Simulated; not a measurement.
## ZnSe: geometry relaxation (part 1 of 2)

ZnSe (slab, 4 atoms in the cell), computed with DFT PBE+D3(BJ), scalar-relativistic, plane waves, PAW, no spin polarisation.

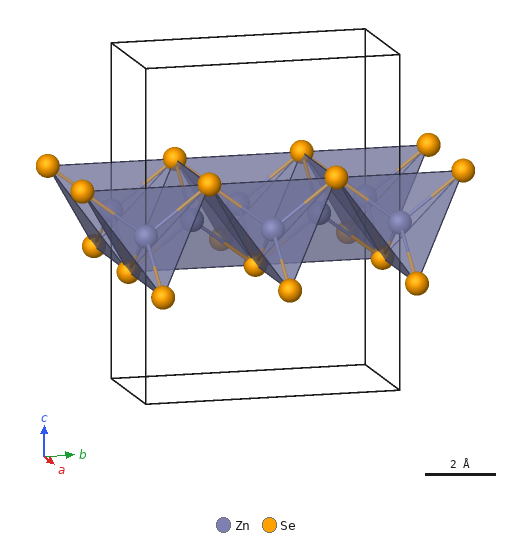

**Figure 1.** The structure as given in the input (polyhedral view of the 1 × 2 repeat of the cell, with the vacuum cut short, seen slightly off an axis; polyhedra are completed across the faces of the cell). An atom can appear more than once, as a periodic image.

The input
```yaml
crystal:
  lattice:
    - [3.7744, 0.0, 0.0]
    - [0.0, 3.7744, 0.0]
    - [0.0, 0.0, 30.0]
  atoms:
    - { symbol: Zn, position: [0.0, 0.0, 0.5] }
    - { symbol: Zn, position: [0.5, 0.5, 0.5] }
    - { symbol: Se, position: [0.0, 0.5, 0.54718] }
    - { symbol: Se, position: [0.5, 0.0, 0.45282] }
  periodic: [true, true, false]
basis:
  ecutwfc: 420
kpoints:
  mp_grid: { grid: [6, 6, 1] }
hamiltonian:
  xc: pbe
  dispersion: d3bj
scf:
  occupations: { method: gaussian, width: 0.1 }
output:
  forces: true
  stress: true
  eigenvalues: true
relax:
  adjacent_minimum: "off"
  f_tol: 0.05
  max_steps: 80
  cell: { stress_2d_tol: 0.02 }
```

Launched with:
```bash
dft run input.yaml --threads 2 --pin off --max-ram 5120MiB --backend cpu --events-out ev --progress --plain --runs-dir out
```

Log
```
Engine: dft, x86_64-unknown-linux-gnu
Pseudopotentials: kind: paw
Pseudopotential: Zn, paw, valence charge 12, recommended cutoff 420 eV (normal), Zn.paw
Pseudopotential: Se, paw, valence charge 16, recommended cutoff 420 eV (normal), Se.paw
Functional definition: PBE
  parameter kappa = 0.804
  parameter beta = 0.06672455060314922
  exchange = pbe_x(kappa = kappa, mu = beta*pi^2/3)
  correlation = pbe_c(beta = beta)
Crystal: 4 atoms, lattice volume = 427.383 Å³
Basis set: ecut = 420 eV, 8317 PW (Γ), exchange–correlation on 54×54×432 points (8 copies of the dense FFT grid, shifted against one another)
Bands: 34, of which v1, the nominal top of the filled ones, is band 28 counted from 1 (27 counted from 0)
Symmetry: 16 space group operations
Space group: P4/nmm (ITA 129), of the structure as read, at distance tolerance 7.5e-5 Å
k-points: 10 of 36
Non-local potential: Zn, projectors of the file, l = 0: 2, l = 1: 2, l = 2: 3, l = 3: 1
Non-local potential: Se, projectors of the file, l = 0: 2, l = 1: 2, l = 2: 3, l = 3: 1
PAW form: soft (Blöchl's): semilocal exchange-correlation on the pseudo side does not see the compensation charge
PAW one-centre angular grid: Zn, 590 points (default); XC on 64 Gauss nodes
PAW one-centre angular grid: Se, 590 points (default); XC on 64 Gauss nodes
Initial density: superposition of atomic densities (neutral atoms: chi_scale 0, normalization atom), corrected by the library's trained network
Initial wavefunctions: pseudopotential atomic-orbital guess
Functional: x = pbe(κ = 0.804, μ = 0.2195149727645171), c = pbe(β = 0.06672455060314922)
SCF iter   1: F=—  HF=-17578.519410 eV  |F-HF|=—  |Δ(HF+E_count)|=         —  Δρ=9.93e-4  dr2=2.15e-2  ethr=1.77e-3  ⟨swp⟩=15.3  Hψ=2334  notcnv=0
preconditioner: auto → Resta (q_TF=auto, 1.944 Å⁻¹)  ε∞=1.9  [insulator: Δε(μ)=2.685 eV  Ē_g=11.552 eV  σ=0.100 eV  W_gap=1.00  n_scr=54 (ndim 8)  ℏωp=10.8 eV  f_vac=0.795  D(μ)=0.00/eV (n_scr^D=0)  ε∞_Penn≈1.9  vacuum switching on, ρ_ref=9.7e-3 e/Å³]
SCF iter   2: F=—  HF=-17578.515433 eV  |F-HF|=—  |Δ(HF+E_count)|=   3.98e-3  Δρ=4.44e-4  dr2=1.13e-3  ethr=3.85e-5  ⟨swp⟩=3.8  Hψ=875  notcnv=0  defer=19
SCF iter   3: F=—  HF=-17578.515873 eV  |F-HF|=—  |Δ(HF+E_count)|=   4.41e-4  Δρ=1.70e-4  dr2=1.97e-4  ethr=2.01e-6  ⟨swp⟩=3.4  Hψ=646  notcnv=0  defer=19
SCF iter   4: F=—  HF=-17578.516405 eV  |F-HF|=—  |Δ(HF+E_count)|=   5.32e-4  Δρ=1.78e-4  dr2=9.19e-5  ethr=3.51e-7  ⟨swp⟩=3.1  Hψ=677  notcnv=0  defer=19
SCF iter   5: F=—  HF=-17578.516468 eV  |F-HF|=—  |Δ(HF+E_count)|=   6.34e-5  Δρ=3.44e-5  dr2=6.65e-6  ethr=1.64e-7  ⟨swp⟩=2.5  Hψ=536  notcnv=0  defer=20
SCF iter   6: F=—  HF=-17578.516486 eV  |F-HF|=—  |Δ(HF+E_count)|=   1.78e-5  Δρ=7.88e-6  dr2=2.84e-7  ethr=1.19e-8  ⟨swp⟩=3.9  Hψ=775  notcnv=0  defer=20
iter 7 did not close the SCF: its close was put off until two iterations running show no level that it waits for move by more than its bar (scf_convergence_deferred on its scf_iter line)
SCF iter   7: F=-17578.516487 eV  HF=-17578.516487 eV  |F-HF|=7.81e-8  |Δ(HF+E_count)|=   5.60e-7  Δρ=1.85e-6  dr2=1.31e-8  ethr=1.79e-10  ⟨swp⟩=21.2  Hψ=2558  notcnv=0
iter 8 did not close the SCF: its close was put off until two iterations running show no level that it waits for move by more than its bar (scf_convergence_deferred on its scf_iter line)
SCF iter   8: F=-17578.516487 eV  HF=-17578.516487 eV  |F-HF|=9.47e-9  |Δ(HF+E_count)|=   7.72e-8  Δρ=7.18e-7  dr2=1.28e-9  ethr=2.35e-11  ⟨swp⟩=7.2  Hψ=1658  notcnv=0
SCF iter   9: F=-17578.516487 eV  HF=-17578.516487 eV  |F-HF|=3.42e-10  |Δ(HF+E_count)|=   9.66e-9  Δρ=1.48e-7  dr2=6.40e-11  ethr=2.29e-12  ⟨swp⟩=5.7  Hψ=1527  notcnv=0
SCF 1 converged in 9 iterations: F = -17578.516487 eV  dr2 = 6.40e-11
  greatest PAW one-centre occupation: 1.000 electrons in one spin orbital (limit 2), on the Se atom at site 3 (counted from 0), in its partial waves of l = 2
relax step   1: F+E_penalty+E_count = -17578.51648674 eV  Δ(F+E_penalty+E_count) = +0.000e0 eV  max|allowed force component| = 2.786e0 eV/Å  Δτ_max = 0.0000 Å  P = +9.796 N/m  Ω = 427.383 Å³  fix = [c, alpha, beta]  reactions: c +0.000 N/m  (9 SCF iters, dr2 threshold 1.00e-7 eV, accepted)
Crystal: 4 atoms, lattice volume = 449.707 Å³
Basis set: ecut = 420 eV, 8861 PW (Γ), exchange–correlation on 54×54×432 points (8 copies of the dense FFT grid, shifted against one another)
Initial density: handed on by an earlier stage of this run
Initial wavefunctions: those handed on with the density
iter 1 solved again at ethr=5.55e-5 eV; its pass at ethr=3.10e-3 eV (dr2=3.11e-2 eV) is discarded
SCF iter   1: F=—  HF=-17579.166653 eV  |F-HF|=—  |Δ(HF+E_count)|=         —  Δρ=2.98e-3  dr2=3.15e-2  ethr=5.55e-5  ⟨swp⟩=3.2  Hψ=2186  notcnv=0
preconditioner: auto → Resta (q_TF=auto, 1.928 Å⁻¹)  ε∞=1.9  [insulator: Δε(μ)=2.673 eV  Ē_g=11.107 eV  σ=0.100 eV  W_gap=1.00  n_scr=54 (ndim 8)  ℏωp=10.5 eV  f_vac=0.789  D(μ)=0.00/eV (n_scr^D=0)  ε∞_Penn≈1.9  vacuum switching on, ρ_ref=8.9e-3 e/Å³]
SCF iter   2: F=—  HF=-17579.159674 eV  |F-HF|=—  |Δ(HF+E_count)|=   6.98e-3  Δρ=9.38e-4  dr2=3.55e-3  ethr=5.55e-5  ⟨swp⟩=2.0  Hψ=513  notcnv=0
SCF iter   3: F=—  HF=-17579.159223 eV  |F-HF|=—  |Δ(HF+E_count)|=   4.51e-4  Δρ=7.88e-4  dr2=1.86e-3  ethr=6.34e-6  ⟨swp⟩=3.5  Hψ=774  notcnv=0
SCF iter   4: F=—  HF=-17579.158873 eV  |F-HF|=—  |Δ(HF+E_count)|=   3.50e-4  Δρ=1.55e-4  dr2=1.06e-4  ethr=3.33e-6  ⟨swp⟩=2.1  Hψ=509  notcnv=0
SCF iter   5: F=—  HF=-17579.158863 eV  |F-HF|=—  |Δ(HF+E_count)|=   1.04e-5  Δρ=5.73e-5  dr2=1.51e-5  ethr=1.89e-7  ⟨swp⟩=3.2  Hψ=780  notcnv=0
iter 6 did not close the SCF: its close was put off until two iterations running show no level that it waits for move by more than its bar (scf_convergence_deferred on its scf_iter line)
SCF iter   6: F=-17579.158879 eV  HF=-17579.158878 eV  |F-HF|=3.49e-7  |Δ(HF+E_count)|=   1.55e-5  Δρ=7.74e-6  dr2=2.62e-7  ethr=7.14e-10  ⟨swp⟩=12.6  Hψ=2347  notcnv=0
SCF iter   7: F=-17579.158879 eV  HF=-17579.158879 eV  |F-HF|=4.97e-8  |Δ(HF+E_count)|=   4.75e-7  Δρ=2.95e-6  dr2=2.13e-8  ethr=4.68e-10  ⟨swp⟩=5.4  Hψ=1470  notcnv=0
SCF 2 converged in 7 iterations: F = -17579.158879 eV  dr2 = 2.13e-8
relax step   2: F+E_penalty+E_count = -17579.15887895 eV  Δ(F+E_penalty+E_count) = -6.424e-1 eV  max|allowed force component| = 6.691e-1 eV/Å  Δτ_max = 0.1040 Å  P = +3.495 N/m  Ω = 449.707 Å³  energy of the carried Pulay correction = -2.112e-3 eV  fix = [c, alpha, beta]  reactions: c +0.000 N/m  (7 SCF iters, dr2 threshold 4.00e-7 eV, accepted)
Crystal: 4 atoms, lattice volume = 471.472 Å³
Basis set: ecut = 420 eV, 9253 PW (Γ), exchange–correlation on 54×54×432 points (8 copies of the dense FFT grid, shifted against one another)
iter 1 solved again at ethr=8.67e-6 eV; its pass at ethr=3.10e-3 eV (dr2=4.85e-3 eV) is discarded
SCF iter   1: F=—  HF=-17579.265224 eV  |F-HF|=—  |Δ(HF+E_count)|=         —  Δρ=1.26e-3  dr2=5.93e-3  ethr=8.67e-6  ⟨swp⟩=3.0  Hψ=2200  notcnv=0
preconditioner: auto → Resta (q_TF=auto, 1.913 Å⁻¹)  ε∞=1.9  [insulator: Δε(μ)=2.480 eV  Ē_g=10.873 eV  σ=0.100 eV  W_gap=1.00  n_scr=62 (ndim 8)  ℏωp=10.3 eV  f_vac=0.790  D(μ)=0.00/eV (n_scr^D=0)  ε∞_Penn≈1.9  vacuum switching on, ρ_ref=8.6e-3 e/Å³]
SCF iter   2: F=—  HF=-17579.263995 eV  |F-HF|=—  |Δ(HF+E_count)|=   1.23e-3  Δρ=3.04e-4  dr2=6.70e-4  ethr=8.67e-6  ⟨swp⟩=2.0  Hψ=500  notcnv=0
SCF iter   3: F=—  HF=-17579.263771 eV  |F-HF|=—  |Δ(HF+E_count)|=   2.24e-4  Δρ=3.43e-4  dr2=4.13e-4  ethr=1.20e-6  ⟨swp⟩=3.1  Hψ=696  notcnv=0
SCF iter   4: F=—  HF=-17579.263713 eV  |F-HF|=—  |Δ(HF+E_count)|=   5.82e-5  Δρ=5.33e-5  dr2=1.47e-5  ethr=7.37e-7  ⟨swp⟩=2.1  Hψ=502  notcnv=0
SCF iter   5: F=—  HF=-17579.263655 eV  |F-HF|=—  |Δ(HF+E_count)|=   5.78e-5  Δρ=2.05e-5  dr2=2.03e-6  ethr=2.62e-8  ⟨swp⟩=2.8  Hψ=744  notcnv=0
iter 6 did not close the SCF: its close was put off until two iterations running show no level that it waits for move by more than its bar (scf_convergence_deferred on its scf_iter line)
SCF iter   6: F=-17579.263657 eV  HF=-17579.263657 eV  |F-HF|=8.08e-8  |Δ(HF+E_count)|=   2.36e-6  Δρ=4.59e-6  dr2=9.23e-8  ethr=7.14e-10  ⟨swp⟩=13.2  Hψ=1975  notcnv=0
iter 7 did not close the SCF: its close was put off until two iterations running show no level that it waits for move by more than its bar (scf_convergence_deferred on its scf_iter line)
SCF iter   7: F=-17579.263657 eV  HF=-17579.263657 eV  |F-HF|=1.22e-8  |Δ(HF+E_count)|=   9.83e-8  Δρ=1.62e-6  dr2=1.08e-8  ethr=1.65e-10  ⟨swp⟩=2.4  Hψ=1279  notcnv=0
SCF iter   8: F=-17579.263657 eV  HF=-17579.263657 eV  |F-HF|=8.50e-9  |Δ(HF+E_count)|=   1.03e-8  Δρ=5.10e-7  dr2=1.20e-9  ethr=1.92e-11  ⟨swp⟩=2.3  Hψ=1215  notcnv=0
SCF 3 converged in 8 iterations: F = -17579.263657 eV  dr2 = 1.20e-9
relax step   3: F+E_penalty+E_count = -17579.26365732 eV  Δ(F+E_penalty+E_count) = -1.048e-1 eV  max|allowed force component| = 1.312e-1 eV/Å  Δτ_max = 0.0077 Å  P = +1.055 N/m  Ω = 471.472 Å³  energy of the carried Pulay correction = -4.071e-3 eV  fix = [c, alpha, beta]  reactions: c +0.000 N/m  (8 SCF iters, dr2 threshold 4.00e-7 eV, accepted)
Crystal: 4 atoms, lattice volume = 483.966 Å³
Basis set: ecut = 420 eV, 9469 PW (Γ), exchange–correlation on 54×54×432 points (8 copies of the dense FFT grid, shifted against one another)
iter 1 solved again at ethr=1.92e-6 eV; its pass at ethr=3.10e-3 eV (dr2=1.07e-3 eV) is discarded
SCF iter   1: F=—  HF=-17579.276899 eV  |F-HF|=—  |Δ(HF+E_count)|=         —  Δρ=5.82e-4  dr2=1.43e-3  ethr=1.92e-6  ⟨swp⟩=4.0  Hψ=2247  notcnv=0
preconditioner: auto → Resta (q_TF=auto, 1.905 Å⁻¹)  ε∞=1.9  [insulator: Δε(μ)=2.350 eV  Ē_g=10.785 eV  σ=0.100 eV  W_gap=1.00  n_scr=62 (ndim 8)  ℏωp=10.1 eV  f_vac=0.791  D(μ)=0.00/eV (n_scr^D=0)  ε∞_Penn≈1.9  vacuum switching on, ρ_ref=8.4e-3 e/Å³]
SCF iter   2: F=—  HF=-17579.276607 eV  |F-HF|=—  |Δ(HF+E_count)|=   2.93e-4  Δρ=1.80e-4  dr2=2.27e-4  ethr=1.92e-6  ⟨swp⟩=2.0  Hψ=500  notcnv=0
SCF iter   3: F=—  HF=-17579.276486 eV  |F-HF|=—  |Δ(HF+E_count)|=   1.21e-4  Δρ=1.71e-4  dr2=1.16e-4  ethr=4.05e-7  ⟨swp⟩=3.3  Hψ=692  notcnv=0
SCF iter   4: F=—  HF=-17579.276465 eV  |F-HF|=—  |Δ(HF+E_count)|=   2.05e-5  Δρ=2.47e-5  dr2=2.69e-6  ethr=2.07e-7  ⟨swp⟩=2.0  Hψ=506  notcnv=0
iter 5 did not close the SCF: its close was put off until two iterations running show no level that it waits for move by more than its bar (scf_convergence_deferred on its scf_iter line)
SCF iter   5: F=-17579.276468 eV  HF=-17579.276468 eV  |F-HF|=3.28e-7  |Δ(HF+E_count)|=   2.61e-6  Δρ=7.70e-6  dr2=2.66e-7  ethr=7.14e-10  ⟨swp⟩=13.8  Hψ=2198  notcnv=0
iter 6 did not close the SCF: its close was put off until two iterations running show no level that it waits for move by more than its bar (scf_convergence_deferred on its scf_iter line)
SCF iter   6: F=-17579.276468 eV  HF=-17579.276468 eV  |F-HF|=1.65e-8  |Δ(HF+E_count)|=   3.97e-7  Δρ=2.10e-6  dr2=1.82e-8  ethr=4.75e-10  ⟨swp⟩=4.4  Hψ=1505  notcnv=0
SCF iter   7: F=-17579.276468 eV  HF=-17579.276468 eV  |F-HF|=2.72e-9  |Δ(HF+E_count)|=   1.87e-8  Δρ=7.39e-7  dr2=2.93e-9  ethr=3.25e-11  ⟨swp⟩=2.3  Hψ=1193  notcnv=0
SCF 4 converged in 7 iterations: F = -17579.276468 eV  dr2 = 2.93e-9
relax step   4: F+E_penalty+E_count = -17579.27646807 eV  Δ(F+E_penalty+E_count) = -1.281e-2 eV  max|allowed force component| = 7.791e-3 eV/Å  Δτ_max = 0.0098 Å  P = +0.137 N/m  Ω = 483.966 Å³  energy of the carried Pulay correction = -5.153e-3 eV  fix = [c, alpha, beta]  reactions: c +0.000 N/m  (7 SCF iters, dr2 threshold 4.00e-7 eV, accepted)
Crystal: 4 atoms, lattice volume = 486.161 Å³
Basis set: ecut = 420 eV, 9541 PW (Γ), exchange–correlation on 54×54×432 points (8 copies of the dense FFT grid, shifted against one another)
iter 1 solved again at ethr=1.30e-7 eV; its pass at ethr=3.10e-3 eV (dr2=7.29e-5 eV) is discarded
SCF iter   1: F=—  HF=-17579.276657 eV  |F-HF|=—  |Δ(HF+E_count)|=         —  Δρ=1.02e-4  dr2=4.71e-5  ethr=1.30e-7  ⟨swp⟩=4.4  Hψ=2156  notcnv=0
preconditioner: auto → Resta (q_TF=auto, 1.903 Å⁻¹)  ε∞=1.9  [insulator: Δε(μ)=2.331 eV  Ē_g=10.769 eV  σ=0.100 eV  W_gap=1.00  n_scr=62 (ndim 8)  ℏωp=10.1 eV  f_vac=0.791  D(μ)=0.00/eV (n_scr^D=0)  ε∞_Penn≈1.9  vacuum switching on, ρ_ref=8.4e-3 e/Å³]
SCF iter   2: F=—  HF=-17579.276650 eV  |F-HF|=—  |Δ(HF+E_count)|=   6.47e-6  Δρ=3.80e-5  dr2=8.77e-6  ethr=8.41e-8  ⟨swp⟩=2.0  Hψ=487  notcnv=0
SCF iter   3: F=—  HF=-17579.276586 eV  |F-HF|=—  |Δ(HF+E_count)|=   6.39e-5  Δρ=2.97e-5  dr2=3.57e-6  ethr=1.57e-8  ⟨swp⟩=2.7  Hψ=598  notcnv=0
SCF iter   4: F=—  HF=-17579.276586 eV  |F-HF|=—  |Δ(HF+E_count)|=   4.95e-7  Δρ=4.47e-6  dr2=8.02e-8  ethr=6.37e-9  ⟨swp⟩=2.3  Hψ=533  notcnv=0
SCF iter   5: F=-17579.276586 eV  HF=-17579.276586 eV  |F-HF|=4.85e-9  |Δ(HF+E_count)|=   1.79e-7  Δρ=7.94e-7  dr2=3.20e-9  ethr=5.05e-11  ⟨swp⟩=10.6  Hψ=1930  notcnv=0
SCF 5 converged in 5 iterations: F = -17579.276586 eV  dr2 = 3.20e-9
relax step   5: F+E_penalty+E_count = -17579.27658581 eV  Δ(F+E_penalty+E_count) = -1.177e-4 eV  max|allowed force component| = 1.962e-3 eV/Å  Δτ_max = 0.0032 Å  P = +0.011 N/m  Ω = 486.161 Å³  energy of the carried Pulay correction = -5.340e-3 eV  fix = [c, alpha, beta]  reactions: c +0.000 N/m  (5 SCF iters, dr2 threshold 2.83e-8 eV, accepted)
Initial wavefunctions: pseudopotential atomic-orbital guess (no wavefunctions were taken with the density)
iter 1 solved again at ethr=3.00e-6 eV; its pass at ethr=3.10e-3 eV (dr2=1.68e-3 eV) is discarded
SCF iter   1: F=—  HF=-17579.245923 eV  |F-HF|=—  |Δ(HF+E_count)|=         —  Δρ=6.42e-4  dr2=7.62e-5  ethr=3.00e-6  ⟨swp⟩=4.2  Hψ=3220  notcnv=0
preconditioner: auto → Resta (q_TF=auto, 1.903 Å⁻¹)  ε∞=1.9  [insulator: Δε(μ)=2.332 eV  Ē_g=10.728 eV  σ=0.100 eV  W_gap=1.00  n_scr=62 (ndim 8)  ℏωp=10.1 eV  f_vac=0.791  D(μ)=0.00/eV (n_scr^D=0)  ε∞_Penn≈1.9  vacuum switching on, ρ_ref=8.3e-3 e/Å³]
SCF iter   2: F=—  HF=-17579.268818 eV  |F-HF|=—  |Δ(HF+E_count)|=   2.29e-2  Δρ=3.27e-4  dr2=2.75e-5  ethr=1.36e-7  ⟨swp⟩=3.2  Hψ=711  notcnv=0
SCF iter   3: F=—  HF=-17579.278861 eV  |F-HF|=—  |Δ(HF+E_count)|=   1.00e-2  Δρ=1.25e-4  dr2=4.90e-6  ethr=4.91e-8  ⟨swp⟩=3.1  Hψ=646  notcnv=0
SCF iter   4: F=—  HF=-17579.281444 eV  |F-HF|=—  |Δ(HF+E_count)|=   2.58e-3  Δρ=3.47e-5  dr2=1.56e-6  ethr=8.75e-9  ⟨swp⟩=3.4  Hψ=640  notcnv=0
SCF iter   5: F=—  HF=-17579.281620 eV  |F-HF|=—  |Δ(HF+E_count)|=   1.76e-4  Δρ=1.08e-5  dr2=2.53e-7  ethr=2.79e-9  ⟨swp⟩=2.7  Hψ=596  notcnv=0
SCF iter   6: F=—  HF=-17579.281657 eV  |F-HF|=—  |Δ(HF+E_count)|=   3.70e-5  Δρ=2.90e-6  dr2=1.78e-8  ethr=4.52e-10  ⟨swp⟩=3.1  Hψ=555  notcnv=0
SCF iter   7: F=—  HF=-17579.281661 eV  |F-HF|=—  |Δ(HF+E_count)|=   4.60e-6  Δρ=6.29e-7  dr2=1.94e-9  ethr=3.17e-11  ⟨swp⟩=3.0  Hψ=702  notcnv=0  defer=1
SCF iter   8: F=—  HF=-17579.281662 eV  |F-HF|=—  |Δ(HF+E_count)|=   4.37e-7  Δρ=9.19e-8  dr2=6.67e-11  ethr=3.47e-12  ⟨swp⟩=2.7  Hψ=545  notcnv=0  defer=1
SCF iter   9: F=—  HF=-17579.281662 eV  |F-HF|=—  |Δ(HF+E_count)|=   3.98e-9  Δρ=2.84e-8  dr2=3.65e-12  ethr=1.00e-12  ⟨swp⟩=19.5  Hψ=2685  notcnv=0
SCF iter  10: F=-17579.281662 eV  HF=-17579.281662 eV  |F-HF|=3.69e-9  |Δ(HF+E_count)|=   1.36e-9  Δρ=1.18e-8  dr2=3.19e-13  ethr=1.00e-12  ⟨swp⟩=6.4  Hψ=1648  notcnv=0
SCF 6 converged in 10 iterations: F = -17579.281662 eV  dr2 = 3.19e-13
relax step   6: F+E_penalty+E_count = -17579.28166184 eV  Δ(F+E_penalty+E_count) = -5.076e-3 eV  max|allowed force component| = 1.150e-3 eV/Å  Δτ_max = 0.0000 Å  P = +0.020 N/m  Ω = 486.161 Å³  fix = [c, alpha, beta]  reactions: c +0.000 N/m  stress off target by 2.04e-2 N/m on what of the cell is left free  SCF on the basis re-selected at this cell (its energy is not comparable with the rows above)  (10 SCF iters)
basis re-selected at this cell: Δ(F+E_penalty+E_count) = -5.076e-3 eV, ΔP = +0.009 N/m vs the last step (what re-selecting the basis moved, of the pressure what is left beyond the Pulay correction that the steps carried, after the strain that the cell walked since its last selection, with what the two solves' SCF thresholds leave and, on support functions, any second-order correction that the steps lacked; it is no measure of the basis error at this ecutwfc). This SCF's stress stands 2.04e-2 N/m from its target on what of the cell is left free (relax.cell.stress_2d_tol is 2.00e-2 N/m) and its largest allowed force component is 1.15e-3 eV/Å (relax.f_tol is 5.00e-2 eV/Å): not within both, so this SCF does not close the relaxation
Crystal: 4 atoms, lattice volume = 486.592 Å³
Basis set: ecut = 420 eV, 9573 PW (Γ), exchange–correlation on 54×54×432 points (8 copies of the dense FFT grid, shifted against one another)
iter 1 solved again at ethr=4.19e-9 eV; its pass at ethr=3.10e-3 eV (dr2=2.34e-6 eV) is discarded
```

A run of the PBE+D3(BJ) cell relaxation behind this (4 atoms in its input) needed 44 s of wall time on 2 threads of Arm Neoverse V2, with a peak memory of 0.72 GiB. The host was shared with other jobs. The program was a development build.
